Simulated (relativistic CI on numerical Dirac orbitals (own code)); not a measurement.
## Relativistic CI calculation, with input and output: V²⁺

V²⁺. Computed at this level: Dirac-Coulomb-Breit CI, KLI orbitals optimised for each configuration, model QED (radiative potential, 1s self-energy scaled to tabulated hydrogen-like ionisation energies), one configuration in a parametric crystal field (relativistic CI on numerical Dirac orbitals, in-house).

**Input file**
```
atom V  Z=23  charge=2  electrons=21
nucleus A=51  rms_radius_fm=3.6002
hamiltonian dirac-coulomb  breit=on  qed=on  c_scale=1
orbitals kli  potential=per-configuration
slater_scale 1
correlation none
mixing on
configurations
  [Ar] 3d3
end
crystal_field D4h 10Dq=23900 Ds=-180 Dt=-740
```

The program writes its results to a structured record and prints no log; tables and figures of this report are taken from that record.

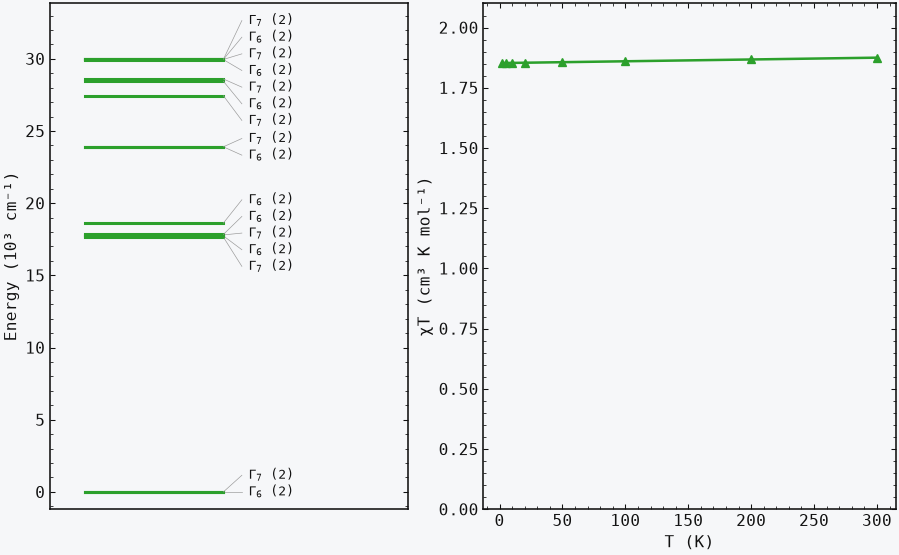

V²⁺ (3d³) in a field of D4h symmetry with 10Dq = 23,900, Ds = −180, Dt = −740 cm⁻¹. Labels give the double-group representation and, in brackets, the degeneracy; the lowest 16 of 60 levels are drawn. One open-shell configuration in a parametric field without covalency; powder susceptibility by Van Vleck's formula. The ground level is Γ₆, a Kramers doublet, with total spin S = 1.50 (from expectation values); its principal g values, for an effective spin of 1/2, are 0.00, 0.00 and 5.96. The next level lies at 0.11 cm⁻¹ (Γ₇). The field lowers the ground state by 33,600 cm⁻¹ against the free ion. χT is 1.85 cm³ K mol⁻¹ at 2 K, 1.86 at 50 K and 1.88 at 300 K, an effective moment of 3.87 μB at room temperature.

**Summary**

| quantity | value |
| --- | --- |
| outcome | converged |
| levels computed | 60 |
| hardware | 1 CPU thread, shared host |

**Remarks**

Limits: the configuration is the one typed, which at low charge need not be the free ion's ground configuration.
